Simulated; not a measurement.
# Run report: Si₃H₇Cl₂, geometry relaxation (part 1 of 2)

System: Si₃H₇Cl₂, multiplicity 2.
Method: UKS PBE0/6-31G*.

The input holds or restrains some coordinates. It belongs to a series of runs on one base structure; here: pulled along the bonds that form and break, towards end A.

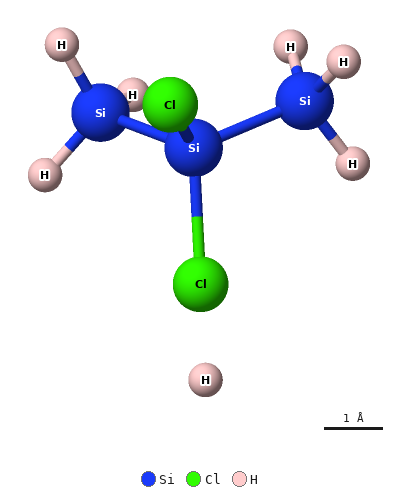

**Figure 1.** The input geometry (ball-and-stick view, seen at a tilt). Bond lengths as drawn: Cl–Si 2.13 to 2.38 Å, H–Si 1.46 Å and Si–Si 2.22 Å.

**Input**
```yaml
crystal:
  periodic: [false, false, false]
  atoms:
    - { symbol: Si, position_ang: [0.0, 0.0, 0.0] }
    - { symbol: Cl, position_ang: [0.0, 0.0, 2.38] }
    - { symbol: Cl, position_ang: [2.0086, 0.0, -0.7093] }
    - { symbol: Si, position_ang: [-1.0456, 1.8115, -0.7393] }
    - { symbol: H, position_ang: [-2.4302, 1.478, -1.0607] }
    - { symbol: H, position_ang: [-1.0215, 2.8436, 0.2931] }
    - { symbol: H, position_ang: [-0.3743, 2.3069, -1.9374] }
    - { symbol: Si, position_ang: [-1.0456, -1.8115, -0.7393] }
    - { symbol: H, position_ang: [-1.7029, -2.4846, 0.3772] }
    - { symbol: H, position_ang: [-2.0454, -1.4265, -1.7311] }
    - { symbol: H, position_ang: [-0.0777, -2.7173, -1.3511] }
    - { symbol: H, position_ang: [0.0, 0.0, 4.05] }
magnetization:
  spin_polarized: true
  initial_magnetization: 1
basis:
  gaussian: { orbitals: "6-31G*" }
hamiltonian:
  xc: pbe0
relax:
  f_tol: 0.15
  max_steps: 25
  restrain:
    - { distance: [1, 11], at: 2.57, k: 30.0 }
    - { distance: [0, 1], at: 2.13, k: 30.0 }
output:
  orbitals: {}
```

Launch command:
```bash
dft run input.yaml --threads 4 --pin off --max-ram 5120MiB --backend cpu --events-out ev --progress --plain --runs-dir out
```

**Log**
```
The last accepted step is kept in [file] (removed where the run ends without a failure and the disk answers)
Engine: dft, aarch64-unknown-linux-gnu
Functional definition: PBE0
  parameter a = 0.25
  parameter kappa = 0.804
  parameter beta = 0.06672455060314922
  exchange = (1 - a)*pbe_x(kappa = kappa, mu = beta*pi^2/3) + a*exact_x
  correlation = pbe_c(beta = beta)
1139 factors; integrals over basis functions are off by at most 6.4e-4 eV
mean field evaluation 1: about -48769.3623 eV, gradient 9.9e0 eV
mean field evaluation 2: about -48769.7977 eV, gradient 8.5e0 eV
mean field evaluation 4: about -48770.3765 eV, gradient 1.1e0 eV
mean field evaluation 8: about -48770.4242 eV, gradient 5.6e-2 eV
mean field evaluation 16: about -48770.4243 eV, gradient 2.8e-5 eV
mean field -48770.42427198 eV, -1792.2800342142 hartree, gradient 2.8e-5 eV, S^2 0.767617; 0 other end points of the search recorded, 0 dependent functions left out
the calculation of the forces begins
reference -48770.42430791 eV, -1792.2800355349 hartree; 42, 41 occupied and 67, 68 virtual orbitals, 1139 factors
relax step   1: F+E_penalty+E_count = -48770.42427198 eV  Δ(F+E_penalty+E_count) = +0.000e0 eV  max|allowed force component| = 2.094e0 eV/Å  E_restraint = 13.08750000 eV  max|allowed force component, restraints' pulls added| = 3.492e1 eV/Å  Δτ_max = 0.0000 Å  (29 SCF iters, accepted)
  distance Cl 1 - H 11 = 1.6700 Å
  distance Si 0 - Cl 1 = 2.3800 Å
these checks for a lower state are left out or cut short: starts, cluster_reference, orbital_swaps, neighbouring_geometries, increment
1139 factors; integrals over basis functions are off by at most 6.5e-4 eV
mean field -48770.89347134 eV, -1792.2972769729 hartree, gradient 1.0e-5 eV, S^2 0.752813; 0 other end points of the search recorded, 0 dependent functions left out
[... from here on the field's lines of each further geometry are left out, up to the last ...]
relax step   2: F+E_penalty+E_count = -48770.89347134 eV  Δ(F+E_penalty+E_count) = -4.692e-1 eV  max|allowed force component| = 1.543e0 eV/Å  E_restraint = 4.02092168 eV  max|allowed force component, restraints' pulls added| = 1.845e1 eV/Å  Δτ_max = 0.1940 Å  (34 SCF iters, accepted)
relax step   3: F+E_penalty+E_count = -48771.14677850 eV  Δ(F+E_penalty+E_count) = -2.533e-1 eV  max|allowed force component| = 5.926e-1 eV/Å  E_restraint = 0.50183921 eV  max|allowed force component, restraints' pulls added| = 5.168e0 eV/Å  Δτ_max = 0.1959 Å  (31 SCF iters, accepted)
relax step   4: F+E_penalty+E_count = -48771.32576887 eV  Δ(F+E_penalty+E_count) = -1.790e-1 eV  max|allowed force component| = 6.697e-1 eV/Å  E_restraint = 0.00319950 eV  max|allowed force component, restraints' pulls added| = 2.980e-1 eV/Å  Δτ_max = 0.1991 Å  (30 SCF iters, accepted)
relax step   5: F+E_penalty+E_count = -48771.37058628 eV  Δ(F+E_penalty+E_count) = -4.482e-2 eV  max|allowed force component| = 6.351e-1 eV/Å  E_restraint = 0.00389942 eV  max|allowed force component, restraints' pulls added| = 5.498e-2 eV/Å  Δτ_max = 0.2000 Å  (28 SCF iters, accepted)
relax step   6: F+E_penalty+E_count = -48771.37472385 eV  Δ(F+E_penalty+E_count) = -4.138e-3 eV  max|allowed force component| = 6.476e-1 eV/Å  E_restraint = 0.00468535 eV  max|allowed force component, restraints' pulls added| = 2.853e-1 eV/Å  Δτ_max = 0.1872 Å  (26 SCF iters, accepted)
relax step   7: F+E_penalty+E_count = -48771.40310501 eV  Δ(F+E_penalty+E_count) = -2.838e-2 eV  max|allowed force component| = 6.166e-1 eV/Å  E_restraint = 0.00406467 eV  max|allowed force component, restraints' pulls added| = 2.827e-2 eV/Å  Δτ_max = 0.1727 Å  (27 SCF iters, accepted)
relax step   8: F+E_penalty+E_count = -48771.41455967 eV  Δ(F+E_penalty+E_count) = -1.145e-2 eV  max|allowed force component| = 6.205e-1 eV/Å  E_restraint = 0.00366417 eV  max|allowed force component, restraints' pulls added| = 1.640e-1 eV/Å  Δτ_max = 0.1951 Å  (26 SCF iters, accepted)
relax step   9: F+E_penalty+E_count = -48771.41845241 eV  Δ(F+E_penalty+E_count) = -3.893e-3 eV  max|allowed force component| = 6.188e-1 eV/Å  E_restraint = 0.00360439 eV  max|allowed force component, restraints' pulls added| = 3.139e-1 eV/Å  Δτ_max = 0.1613 Å  (27 SCF iters, accepted)
the calculation of the forces begins
reference -48771.42948425 eV, -1792.3169750839 hartree; 42, 41 occupied and 67, 68 virtual orbitals, 1139 factors
relax step  10: F+E_penalty+E_count = -48771.42944584 eV  Δ(F+E_penalty+E_count) = -1.099e-2 eV  max|allowed force component| = 6.152e-1 eV/Å  E_restraint = 0.00382031 eV  max|allowed force component, restraints' pulls added| = 1.286e-1 eV/Å  Δτ_max = 0.0563 Å  (29 SCF iters, accepted)
  distance Cl 1 - H 11 = 2.5747 Å
  distance Si 0 - Cl 1 = 2.1148 Å
1139 factors; integrals over basis functions are off by at most 7.7e-4 eV
mean field evaluation 96: about -48771.4294 eV, gradient 5.0e-4 eV
```

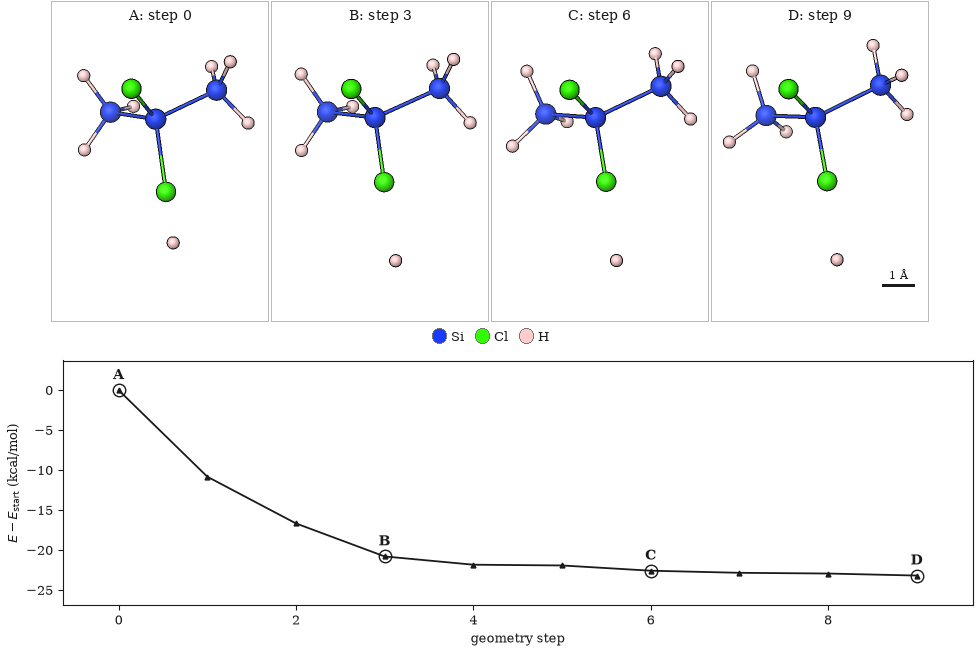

**Figure 2.** Frames of the restrained relaxation (ball-and-stick view, seen at a tilt) above the curves, on which the letters mark them (the first geometry is step 0 here and step 1 in the log).

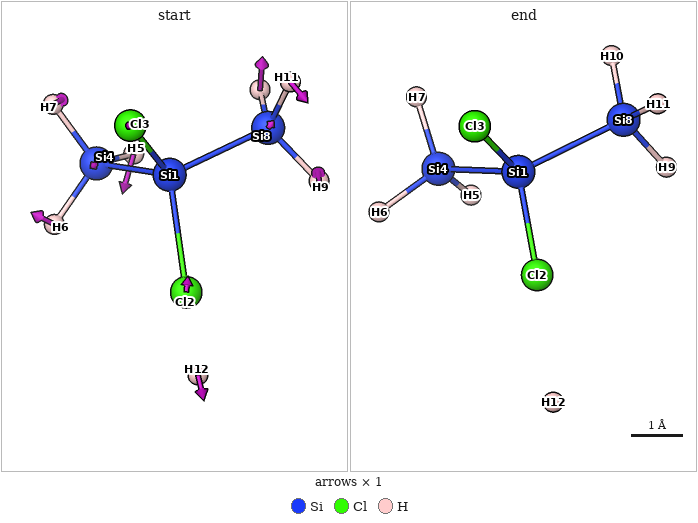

**Figure 3.** Before (left) and after (right) the restrained relaxation, at one scale (ball-and-stick view, seen at a tilt). The pink arrows give the displacements, at true length. The atom that moves furthest after the best rigid fit is H10 (0.88 Å). By element the largest moves are H 0.88 Å, Cl 0.35 Å, Si 0.23 Å. Among the contacts that change: Si1–Cl2 2.380 → 2.115 Å, Si1–Si4 2.218 → 2.340 Å, Si1–Cl3 2.130 → 2.079 Å, Si8–H10 1.460 → 1.498 Å. Among the angles that change: Si4–Si1–Si8 109.5° → 116.8°. After 9 geometry steps the energy has fallen by 23.2 kcal/mol. Largest force component: 2.1 eV/Å at the start, 0.62 eV/Å at the end. (Atoms are counted from 1 in the order of the input.)

```
mean field -48771.42944584 eV, -1792.3169736725 hartree, gradient 7.1e-6 eV, S^2 0.750213; 1 other end points of the search recorded, 0 dependent functions left out
the calculation of the forces begins
reference -48771.42948425 eV, -1792.3169750839 hartree; 42, 41 occupied and 67, 68 virtual orbitals, 1139 factors
Total energy: -48771.42948425 eV, -1792.3169750839 hartree
Atom 0 at    -0.037112     0.009110    -0.066256 Å, force     0.024226    -0.034789     0.441038 eV/Å
Atom 1 at    -0.004394    -0.087275     2.046050 Å, force    -0.008041     0.021411    -0.615158 eV/Å
Atom 2 at     1.928692     0.123717    -0.731954 Å, force     0.007753     0.001047    -0.006632 eV/Å
Atom 3 at    -1.114783     1.994417    -0.677894 Å, force    -0.057616     0.057828    -0.021139 eV/Å
Atom 4 at    -2.563133     1.880146    -0.328955 Å, force     0.080851     0.022894    -0.020305 eV/Å
Atom 5 at    -0.499448     3.137044     0.055635 Å, force    -0.031744    -0.043191    -0.044650 eV/Å
Atom 6 at    -0.972379     2.189233    -2.153023 Å, force    -0.014693    -0.013679     0.105537 eV/Å
Atom 7 at    -0.974022    -1.989668    -0.856119 Å, force    -0.066341    -0.090663    -0.026118 eV/Å
Atom 8 at    -2.145651    -2.343897     0.005733 Å, force     0.114868     0.028737    -0.111325 eV/Å
Atom 9 at    -1.437236    -1.777327    -2.264655 Å, force     0.053632    -0.037199     0.128644 eV/Å
Atom 10 at     0.052078    -3.075383    -0.816826 Å, force    -0.105715     0.087453     0.008165 eV/Å
Atom 11 at     0.032787    -0.060017     4.620363 Å, force     0.002821     0.000151     0.161946 eV/Å
Dipole moment:    -0.371133    -0.004689    -0.294398 e Å
```

**Trajectory as extended XYZ (Å, eV, eV/Å), 10 frames, from step=1 to step=10**
```
12
Properties=species:S:1:pos:R:3:forces:R:3 step=1 energy=-48770.42427
Si    0.0000    0.0000    0.0000    2.0936  -0.0060   1.1904
Cl    0.0000    0.0000    2.3800    0.0243  -0.0064  -0.4199
Cl    2.0086    0.0000   -0.7093   -0.7103   0.0260   0.3741
Si   -1.0456    1.8115   -0.7393   -0.3221   1.2412  -0.1000
H    -2.4302    1.4780   -1.0607   -0.5647  -0.1773  -0.0908
H    -1.0215    2.8436    0.2931   -0.0426   0.4855   0.3416
H    -0.3743    2.3069   -1.9374    0.2367   0.1708  -0.5124
Si   -1.0456   -1.8115   -0.7393   -0.3014  -1.2538  -0.1846
H    -1.7029   -2.4846    0.3772   -0.3339  -0.2772   0.3986
H    -2.0454   -1.4265   -1.7311   -0.4149   0.1848  -0.4068
H    -0.0777   -2.7173   -1.3511    0.3361  -0.3907  -0.2549
H     0.0000    0.0000    4.0500   -0.0008   0.0031  -0.3354
12
Properties=species:S:1:pos:R:3:forces:R:3 step=2 energy=-48770.89347
Si    0.0207   -0.0001    0.0081    1.3752   0.0144   1.3240
Cl    0.0008   -0.0001    2.1860    0.1037  -0.0044  -1.5426
Cl    2.0037    0.0004   -0.7051   -0.4644   0.0203   0.3121
Si   -1.0491    1.8259   -0.7404   -0.2176   0.8933  -0.0994
H    -2.4370    1.4761   -1.0616   -0.4169  -0.1264  -0.0664
H    -1.0224    2.8521    0.2986   -0.0426   0.4731   0.3183
H    -0.3712    2.3097   -1.9446    0.1698   0.1569  -0.4378
Si   -1.0489   -1.8260   -0.7414   -0.2088  -0.9132  -0.1500
H    -1.7081   -2.4893    0.3830   -0.2944  -0.2579   0.3433
H    -2.0503   -1.4246   -1.7359   -0.2822   0.1402  -0.3047
H    -0.0727   -2.7240   -1.3552    0.2805  -0.3970  -0.2535
H     0.0000    0.0001    4.2405   -0.0022   0.0008   0.5566
```

Time and hardware: the PBE0/6-31G* relaxation behind this (12 atoms in its input) took 45 s on 4 threads of Arm Neoverse V1, with a peak memory of 0.43 GiB. The host was shared, so the time is rough. The program was a development build.
